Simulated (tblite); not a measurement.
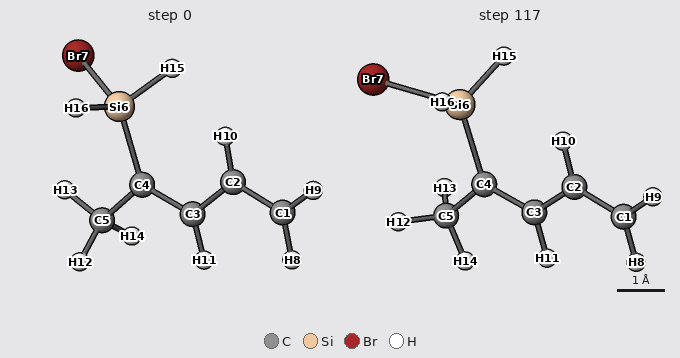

The structure of C$_{5}$H$_{9}$BrSi before (left) and after (right) a relaxation, at one scale.

Style: ball-and-stick. Shown at a tilt.

Method: GFN2-xTB geometry optimisation, gas phase in tblite 0.8.0. 

Summarise the run.

Answer. The atom that moves furthest after the best rigid fit is Br7 (1.31 Å). By element the largest moves are Br 1.31 Å, H 1.11 Å, C 0.22 Å, Si 0.05 Å. Among the contacts that change: C4–Si6 1.819 → 1.883 Å, Si6–Br7 2.272 → 2.227 Å, Si6–H16 1.487 → 1.458 Å, C3–H11 1.066 → 1.085 Å. Bond angles that change, for instance: C3–C2–H10 125.0° → 117.0°, Br7–Si6–H16 111.9° → 104.0°, H15–Si6–H16 105.9° → 112.7°. Among other motions, groups turn about C4–C5 by about 55°, C4–Si6 by about 35°. After 117 geometry steps the energy has fallen by 9.86 kcal/mol.

Run time: the GFN2-xTB geometry optimisation behind this (16 atoms in its input) took 1.5 s (wall time) on one thread of Arm Neoverse N1, with a peak memory of 0.18 GiB. The host was shared, so the time is rough.
